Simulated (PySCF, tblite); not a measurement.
**C4H12GeSi: geometry, infrared bands and NMR shifts**

Wanted: the infrared bands and NMR shifts of C4H12GeSi (`C[C@@H]1C[C@@H]1[SiH2][GeH3]`), by calculation.

Computed with tblite 0.8.0 and PySCF 2.14.0, with density-fitted response routines of our own, on a single molecule in the gas phase. Atoms count from 0, in the outputs and in this text.

**1. Starting geometry**

18 atoms, charge 0, multiplicity 1; geometry from: force field or distance geometry start.

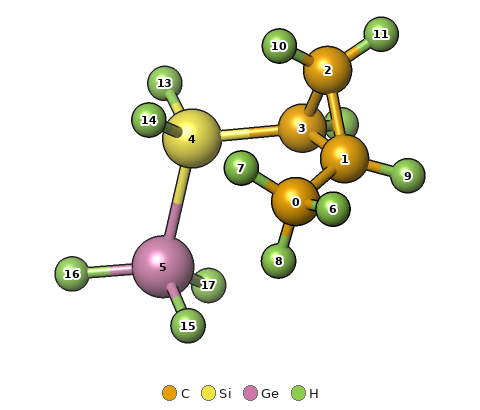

As it starts; carbon amber, silicon yellow, germanium pink, hydrogen green, atoms numbered; sticks join atoms by distance.

**2. Geometry optimisation with GFN2-xTB**

The job: settings as JSON, then the geometry in Å.

```
{"job": {"kind": "relax", "xc": "GFN2-xTB", "basis": "xTB"}, "charge": 0, "multiplicity": 1}
C     -1.219600    -0.118900    -1.360700
C     -1.382000    -0.786000    -0.001400
C     -1.803200     0.119200     1.151800
C     -0.393400    -0.425600     1.115300
Si     0.942800     0.869600     0.856900
Ge     2.697200    -0.068800    -0.325100
H     -2.122800    -0.346200    -1.976100
H     -1.133500     0.992600    -1.292300
H     -0.331000    -0.528500    -1.875400
H     -1.781900    -1.826700     0.059700
H     -1.926000     1.197000     0.891200
H     -2.482400    -0.372100     1.890000
H     -0.226000    -1.240300     1.875300
H      1.437400     1.323700     2.156800
H      0.428900     2.051900     0.126600
H      2.219100    -0.505800    -1.716500
H      3.838900     0.979700    -0.465800
H      3.228600    -1.308500     0.451400
```

The run is started by

```console
$ OMP_NUM_THREADS=1 python probes_run.py task.json out
```

This one command runs all jobs of the session in turn.

What it wrote:

```text
step      E/eV     max force
  0    -497.77609    1.335
  1    -497.92727    1.005
  2    -498.05393    0.862
  3    -498.09159    0.563
  4    -498.12816    0.397
  5    -498.15003    0.378
  6    -498.17216    0.321
  7    -498.18231    0.219
  8    -498.19238    0.197
  9    -498.20043    0.214
 10    -498.20623    0.184
 11    -498.20981    0.135
 12    -498.21274    0.158
 13    -498.21570    0.147
 14    -498.21809    0.095
 15    -498.21953    0.083
 16    -498.22040    0.068
 17    -498.22111    0.060
 18    -498.22182    0.064
 19    -498.22254    0.077
 20    -498.22316    0.077
 21    -498.22363    0.053
 22    -498.22401    0.051
 23    -498.22441    0.059
 24    -498.22486    0.074
 25    -498.22527    0.065
 26    -498.22554    0.042
 27    -498.22572    0.035
 28    -498.22587    0.036
 29    -498.22605    0.050
 30    -498.22625    0.043
 31    -498.22642    0.045
 32    -498.22655    0.039
 33    -498.22663    0.020
 34    -498.22669    0.019
 35    -498.22675    0.027
 36    -498.22684    0.043
 37    -498.22695    0.047
 38    -498.22706    0.033
 39    -498.22713    0.022
 40    -498.22717    0.014
 41    -498.22722    0.023
 42    -498.22729    0.029
 43    -498.22738    0.026
 44    -498.22746    0.020
 45    -498.22750    0.014
 46    -498.22754    0.012
 47    -498.22757    0.015
 48    -498.22762    0.018
 49    -498.22768    0.022
 50    -498.22779    0.031
 51    -498.22795    0.035
 52    -498.22811    0.027
 53    -498.22825    0.024
 54    -498.22834    0.021
 55    -498.22841    0.023
 56    -498.22848    0.021
 57    -498.22854    0.017
 58    -498.22860    0.017
 59    -498.22865    0.021
 60    -498.22872    0.025
 61    -498.22879    0.021
 62    -498.22885    0.021
 63    -498.22889    0.018
 64    -498.22894    0.020
 65    -498.22901    0.025
 66    -498.22908    0.019
 67    -498.22913    0.016
 68    -498.22917    0.017
 69    -498.22922    0.019
 70    -498.22926    0.020
 71    -498.22931    0.015
 72    -498.22934    0.016
 73    -498.22938    0.017
 74    -498.22943    0.024
 75    -498.22949    0.026
 76    -498.22956    0.024
 77    -498.22962    0.020
 78    -498.22969    0.016
 79    -498.22972    0.017
 80    -498.22978    0.021
 81    -498.22983    0.021
 82    -498.22990    0.019
 83    -498.22997    0.023
 84    -498.23005    0.019
 85    -498.23012    0.021
 86    -498.23019    0.021
 87    -498.23029    0.032
 88    -498.23041    0.036
 89    -498.23051    0.024
 90    -498.23057    0.024
 91    -498.23064    0.022
 92    -498.23072    0.034
 93    -498.23084    0.040
 94    -498.23095    0.027
 95    -498.23104    0.024
 96    -498.23114    0.024
 97    -498.23131    0.051
 98    -498.23162    0.087
 99    -498.23225    0.107
100    -498.23305    0.095
101    -498.23366    0.041
102    -498.23385    0.072
103    -498.23433    0.038
104    -498.23450    0.028
105    -498.23479    0.044
106    -498.23492    0.041
107    -498.23512    0.032
108    -498.23539    0.029
109    -498.23558    0.030
110    -498.23572    0.027
111    -498.23590    0.029
112    -498.23608    0.041
113    -498.23635    0.041
114    -498.23671    0.038
115    -498.23707    0.033
116    -498.23732    0.036
117    -498.23775    0.046
118    -498.23816    0.044
119    -498.23859    0.041
120    -498.23869    0.057
121    -498.23922    0.053
122    -498.23954    0.041
123    -498.24006    0.034
124    -498.24042    0.030
125    -498.24081    0.038
126    -498.24114    0.037
127    -498.24136    0.033
128    -498.24155    0.039
129    -498.24180    0.040
130    -498.24216    0.048
131    -498.24263    0.047
132    -498.24299    0.051
133    -498.24321    0.044
134    -498.24338    0.035
135    -498.24361    0.037
136    -498.24400    0.052
137    -498.24451    0.064
138    -498.24508    0.057
139    -498.24554    0.038
140    -498.24586    0.029
141    -498.24614    0.037
142    -498.24639    0.034
143    -498.24660    0.021
144    -498.24670    0.021
145    -498.24680    0.024
146    -498.24697    0.037
147    -498.24725    0.048
148    -498.24753    0.037
149    -498.24769    0.026
150    -498.24778    0.027
151    -498.24787    0.026
152    -498.24799    0.029
153    -498.24816    0.030
154    -498.24830    0.029
155    -498.24839    0.022
156    -498.24847    0.022
157    -498.24857    0.022
158    -498.24870    0.027
159    -498.24881    0.025
160    -498.24889    0.019
161    -498.24894    0.018
162    -498.24901    0.021
163    -498.24910    0.025
164    -498.24917    0.019
165    -498.24922    0.016
166    -498.24927    0.015
167    -498.24932    0.021
168    -498.24939    0.026
169    -498.24947    0.022
170    -498.24956    0.029
171    -498.24968    0.037
172    -498.24983    0.038
173    -498.25002    0.034
174    -498.25020    0.027
175    -498.25034    0.028
176    -498.25046    0.027
177    -498.25055    0.028
178    -498.25065    0.022
179    -498.25073    0.017
180    -498.25079    0.015
181    -498.25084    0.013
182    -498.25088    0.014
183    -498.25092    0.012
184    -498.25094    0.014
185    -498.25097    0.017
186    -498.25099    0.015
187    -498.25102    0.008
```

Step by step: (not every step is listed)

| step | energy from step 0 (eV) | largest force (eV/Å) |
| --- | --- | --- |
| 0 | 0.0000 | 1.3347 |
| 1 | -0.1512 | 1.0048 |
| 2 | -0.2778 | 0.8616 |
| 3 | -0.3155 | 0.5632 |
| 4 | -0.3521 | 0.3968 |
| 5 | -0.3739 | 0.3779 |
| 6 | -0.3961 | 0.3211 |
| 7 | -0.4062 | 0.2187 |
| 8 | -0.4163 | 0.1971 |
| 25 | -0.4492 | 0.0649 |
| 42 | -0.4512 | 0.0287 |
| 59 | -0.4526 | 0.0212 |
| 76 | -0.4535 | 0.0244 |
| 93 | -0.4547 | 0.0399 |
| 110 | -0.4596 | 0.0269 |
| 127 | -0.4653 | 0.0334 |
| 144 | -0.4706 | 0.0205 |
| 161 | -0.4728 | 0.0177 |
| 178 | -0.4746 | 0.0221 |
| 182 | -0.4748 | 0.0136 |
| 183 | -0.4748 | 0.0124 |
| 184 | -0.4749 | 0.0136 |
| 185 | -0.4749 | 0.0166 |
| 186 | -0.4749 | 0.0151 |
| 187 | -0.4749 | 0.0084 |

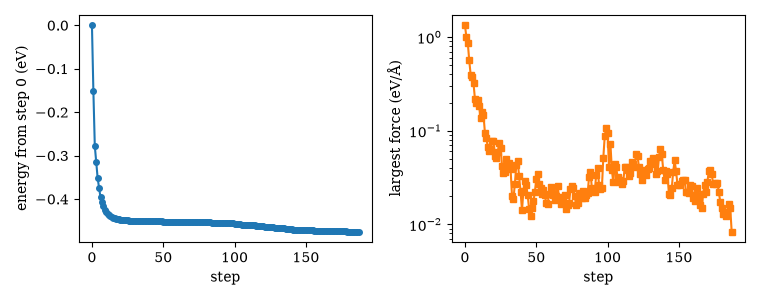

Energy and force, step by step.

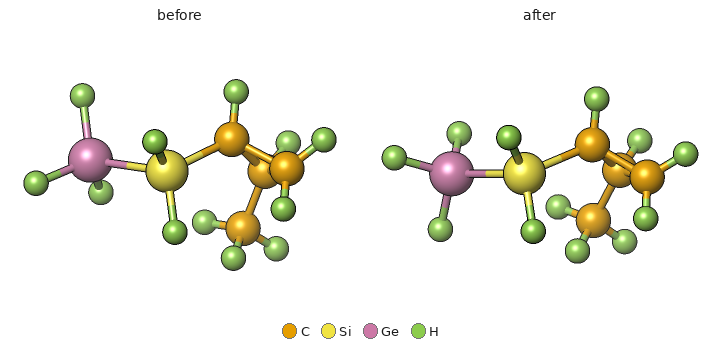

The geometry before (left) and after (right).

Distances of close pairs at the start and the end, largest changes first:

| bond | before (Å) | after (Å) | change (Å) |
| --- | --- | --- | --- |
| Ge5–H16 | 1.556 | 1.502 | -0.055 |
| Ge5–H17 | 1.556 | 1.503 | -0.054 |
| C3–H12 | 1.127 | 1.085 | -0.041 |
| C2–H11 | 1.117 | 1.080 | -0.037 |
| C2–H10 | 1.116 | 1.080 | -0.036 |
| C1–C2 | 1.525 | 1.493 | -0.032 |
| Ge5–H15 | 1.535 | 1.503 | -0.032 |
| C1–H9 | 1.117 | 1.085 | -0.031 |

The next job starts from the end point, and lists it.

**3. Infrared spectrum with GFN2-xTB**

The job: settings as JSON, then the geometry in Å.

```
{"job": {"kind": "ir", "xc": "GFN2-xTB", "basis": "xTB"}, "charge": 0, "multiplicity": 1}
C     -1.024331    -0.384613    -1.299287
C     -1.313032    -0.796530     0.120552
C     -1.923099     0.173702     1.077481
C     -0.491934    -0.257041     1.261121
Si     0.929340     0.947973     0.981303
Ge     2.523952     0.060961    -0.482249
H     -1.883893    -0.590800    -1.936004
H     -0.802394     0.679081    -1.355635
H     -0.170197    -0.937306    -1.693707
H     -1.632985    -1.830173     0.205706
H     -2.105825     1.179016     0.728114
H     -2.664091    -0.176809     1.781267
H     -0.329689    -0.956383     2.074895
H      1.536574     1.221023     2.290140
H      0.422762     2.224392     0.458405
H      2.439121     0.518045    -1.911685
H      3.949438     0.367326    -0.121744
H      2.531524    -1.435547    -0.616988
```

What it wrote:

```text
mode    cm-1     km/mol
  1      48.8      0.17
  2      81.9      0.86
  3     103.8      0.06
  4     172.9      1.63
  5     208.9      1.69
  6     237.9      0.44
  7     341.4     48.23
  8     353.1     28.29
  9     378.5     16.83
 10     391.5     13.47
 11     428.8      3.51
 12     476.5      7.47
 13     583.0     11.14
 14     664.1    251.69
 15     702.8    497.34
 16     780.6    391.53
 17     837.0     12.45
 18     844.5    183.25
 19     871.2      1.78
 20     898.0    129.88
 21     898.9    128.05
 22     920.9      9.57
 23     957.5     10.46
 24    1039.1      6.97
 25    1058.8      1.79
 26    1075.2      3.16
 27    1086.8      9.24
 28    1113.8     11.47
 29    1170.8      1.64
 30    1231.6      0.88
 31    1303.9      5.89
 32    1398.7      4.46
 33    1416.8     12.48
 34    1479.2      3.13
 35    1482.6      9.12
 36    1496.2      3.75
 37    1917.5    250.43
 38    2005.2    483.59
 39    2011.8    520.54
 40    2193.7    365.11
 41    2207.8    303.87
 42    2984.7     40.16
 43    3010.2      5.40
 44    3015.0     54.20
 45    3021.8      5.76
 46    3030.5     70.07
 47    3078.5     40.06
 48    3088.6     43.75
```

The strongest bands and the atoms that carry them (share of the mass-weighted mode):

| cm⁻¹ | km/mol | atoms |
| --- | --- | --- |
| 664 | 251.7 | H14 47 %, C3 20 %, H13 12 % |
| 703 | 497.3 | Si4 27 %, H13 22 %, C3 18 % |
| 781 | 391.5 | H14 39 %, H13 37 % |
| 1918 | 250.4 | H15 37 %, H17 33 %, H16 29 % |
| 2005 | 483.6 | H15 57 %, H17 37 % |
| 2012 | 520.5 | H16 66 %, H17 28 % |
| 2194 | 365.1 | H14 93 % |
| 2208 | 303.9 | H13 94 % |

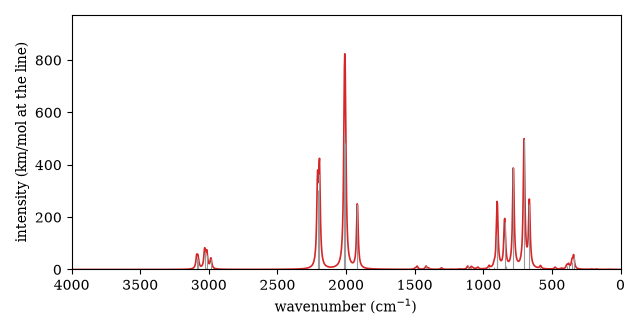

The infrared spectrum from these modes, unscaled. Lines are broadened to a width of 14 cm⁻¹ (Lorentzian).

**4. NMR shieldings: PBE0/pcSseg-1**

Same as in step 3 but for these lines:

```diff
@@ -1,2 +1,2 @@
-{"job": {"kind": "ir", "xc": "GFN2-xTB", "basis": "xTB"}, "charge": 0, "multiplicity": 1}
+{"job": {"kind": "nmr", "xc": "PBE0", "basis": "pcSseg-1"}, "charge": 0, "multiplicity": 1}
 C     -1.024331    -0.384613    -1.299287
```

Level: GIAO PBE0/pcSseg-1 NMR shielding, non-relativistic, gas phase.

What it wrote:

```text
coarse grid: 64216 points
cycle   1  E = -2525.2099215961  dE = -1.467e-01  |g| = 8.826e-01  |ddm| = 3.802e+00
cycle   2  E = -2525.1875702396  dE =  2.235e-02  |g| = 8.793e-01  |ddm| = 9.474e-01
cycle   3  E = -2525.2741501188  dE = -8.658e-02  |g| = 9.494e-02  |ddm| = 6.425e-01
cycle   4  E = -2525.2757615018  dE = -1.611e-03  |g| = 3.280e-02  |ddm| = 1.206e-01
cycle   5  E = -2525.2760176045  dE = -2.561e-04  |g| = 5.527e-03  |ddm| = 3.584e-02
cycle   6  E = -2525.2760238720  dE = -6.268e-06  |g| = 1.273e-03  |ddm| = 6.768e-03
final grid: 134264 points
cycle   7  E = -2525.2759727770  dE =  3.481e-08  |g| = 1.541e-03  |ddm| = 3.635e-03
cycle   8  E = -2525.2759724622  dE =  3.148e-07  |g| = 1.994e-03  |ddm| = 3.332e-03
cycle   9  E = -2525.2759733213  dE = -8.591e-07  |g| = 1.145e-04  |ddm| = 1.756e-03
cycle  10  E = -2525.2759733250  dE = -3.710e-09  |g| = 2.598e-05  |ddm| = 1.796e-04
cycle  11  E = -2525.2759733251  dE = -9.823e-11  |g| = 3.306e-06  |ddm| = 2.196e-05
converged SCF energy = -2525.2759733251

GIAO shielding tensors (ppm)
atom      isotropic    diamagn.    paramagn.     s11        s22        s33       span
  0 C      165.925     248.642     -82.717    151.379    161.893    184.502     33.123
  1 C      173.973     249.753     -75.779    144.615    165.511    211.793     67.178
  2 C      170.121     254.533     -84.412    144.229    162.321    203.813     59.584
  3 C      187.069     254.516     -67.447    157.899    180.108    223.201     65.301
  4 Si     412.576     879.782    -467.206    365.183    406.786    465.760    100.577
  5 Ge    1709.739    2757.931   -1048.192   1675.074   1700.636   1753.507     78.433
  6 H       30.009      29.011       0.998     24.867     27.308     37.852     12.985
  7 H       31.560      31.774      -0.214     27.779     30.729     36.174      8.395
  8 H       30.081      31.976      -1.895     24.496     30.049     35.699     11.202
  9 H       30.659      31.595      -0.936     23.698     27.510     40.769     17.071
 10 H       31.686      32.031      -0.345     25.706     30.073     39.280     13.575
 11 H       30.718      31.028      -0.310     24.821     26.221     41.112     16.291
 12 H       31.772      31.892      -0.120     24.389     28.154     42.772     18.383
 13 H       27.300      28.476      -1.176     22.906     25.674     33.320     10.414
 14 H       27.895      28.957      -1.062     23.782     26.685     33.219      9.438
 15 H       28.547      29.896      -1.350     21.726     23.818     40.096     18.369
 16 H       28.615      29.163      -0.547     21.641     22.503     41.702     20.061
 17 H       28.552      30.501      -1.949     21.704     24.178     39.775     18.072
```

It took 1.7 min on 1 thread of Intel Xeon at 2.50GHz, shared host; peak memory 0.99 GiB.

Shifts follow as δ = σ(reference) − σ, with reference shieldings (ppm) from runs at the same level and on the same kind of geometry: 1H TMS 31.72, 13C TMS 186.9, 29Si TMS 349.2, 73Ge GeMe4 1331. The references are single molecules in the gas phase. Atoms listed in one row are averaged.

| atoms | environment | σ (ppm) | δ (ppm) |
| --- | --- | --- | --- |
| C0 | methyl carbon | 165.9 | 21.0 |
| C2 | three-membered-ring carbon | 170.1 | 16.8 |
| C1 | three-membered-ring carbon | 174.0 | 13.0 |
| C3 | three-membered-ring carbon | 187.1 | -0.1 |
| H13 | hydrogen on a silicon bonded to C, Ge | 27.30 | 4.42 |
| H14 | hydrogen on a silicon bonded to C, Ge | 27.90 | 3.82 |
| H15, H16, H17 | hydrogen on a germanium bonded to Si | 28.57 | 3.15 |
| H6, H7, H8 | hydrogen on a methyl carbon | 30.55 | 1.17 |
| H9 | hydrogen on a three-membered-ring carbon | 30.66 | 1.06 |
| H11 | hydrogen on a three-membered-ring carbon | 30.72 | 1.00 |
| H10 | hydrogen on a three-membered-ring carbon | 31.69 | 0.03 |
| H12 | hydrogen on a three-membered-ring carbon | 31.77 | -0.05 |
| Si4 | silicon bonded to C, Ge, 2 H | 412.6 | -63.4 |
| Ge5 | germanium bonded to Si, 3 H | 1710 | -379 |

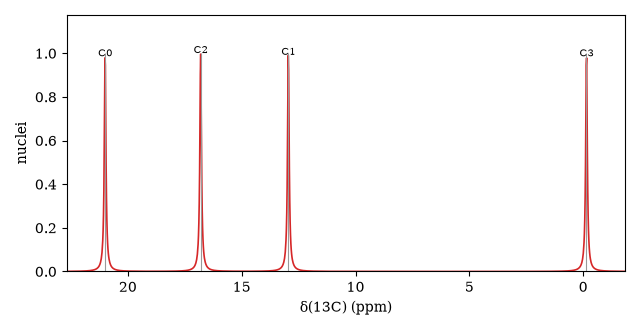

13C lines at the computed shifts, without couplings. Lines are broadened to a width of 0.08 ppm (Lorentzian).

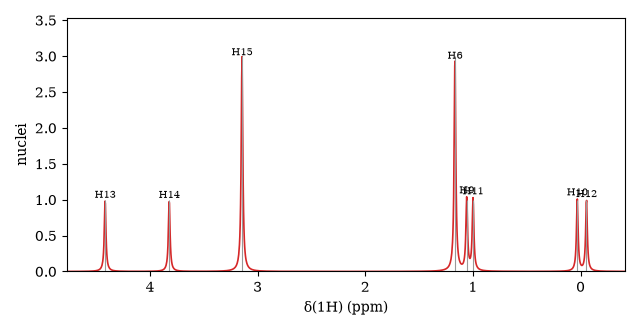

1H lines at the computed shifts, without couplings. Lines are broadened to a width of 0.02 ppm (Lorentzian).

Charges from the same density, by scheme (e):

| atoms | Mulliken | IAO | Hirshfeld | ESP fit |
| --- | --- | --- | --- | --- |
| C0 | -0.22 | -0.42 | -0.11 | -0.47 |
| C1 | -0.28 | -0.11 | -0.03 | 0.07 |
| C2 | -0.14 | -0.28 | -0.09 | -0.35 |
| C3 | -0.49 | -0.42 | -0.13 | -0.24 |
| Si4 | 0.54 | 0.49 | 0.26 | 0.27 |
| Ge5 | -0.21 | 0.15 | 0.19 | 0.05 |

IAO charges:

C0 -0.42; C1 -0.11; C2 -0.28; C3 -0.42; Si4 0.49; Ge5 0.15; H6 0.15; H7 0.14; H8 0.14; H9 0.14; H10 0.14; H11 0.15; H12 0.16; H13 -0.10; H14 -0.11; H15 -0.07; H16 -0.07; H17 -0.07

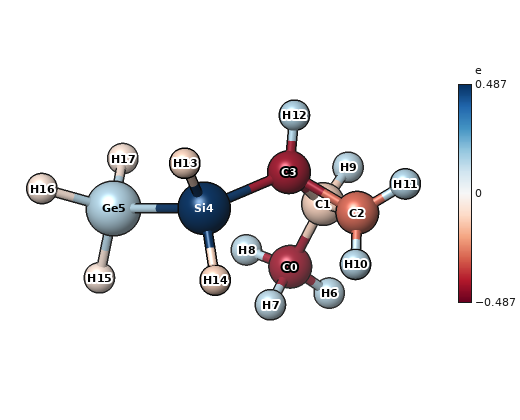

IAO charges, as colours on the atoms.

Mayer bond orders: C0–C1 1.05, C1–C2 0.94, C2–C3 0.94, C3–Si4 0.87, Si4–Ge5 0.88, C3–C1 0.93.

Ring of atoms C1, C2, C3: NICS(0) -45.2, NICS(1) -8.5, NICS(1)zz -22.5 ppm (means of both faces).

In rings of three or four atoms NICS is ruled by the nearby σ bonds, so it says little on aromaticity.

**5. Outcome**

```
                                                              quantity                                                value
                             strongest single infrared mode (GFN2-xTB)                                2012 cm⁻¹, 521 km/mol
                                          zero-point energy (GFN2-xTB)                                        85.9 kcal/mol
                                13C shifts against TMS (PBE0/pcSseg-1)                           21.0, 16.8, 13.0, -0.1 ppm
1H shifts against TMS (PBE0/pcSseg-1, means over atoms taken as alike)  4.42, 3.82, 3.15, 1.17, 1.06, 1.00, 0.03, -0.05 ppm
                               29Si shifts against TMS (PBE0/pcSseg-1)                                            -63.4 ppm
                             73Ge shifts against GeMe4 (PBE0/pcSseg-1)                                             -379 ppm
```

What this shows: The optimisation took 187 steps and gained 0.475 eV; among the close pairs (by a distance rule), Ge5–H16 changed most, from 1.556 to 1.502 Å. All 48 modes are real, so the xTB geometry is a minimum. The strongest single mode, at 2012 cm⁻¹, moves mainly H16. Unscaled tight-binding wavenumbers are off by several per cent, some by more. Its intensities can rank the bands wrongly. At PBE0/pcSseg-1: The largest span, 101 ppm, is at Si4, where the paramagnetic term is -467 ppm. Spin-orbit coupling is left out, which matters for shieldings and couplings at and beside the heavy atoms.
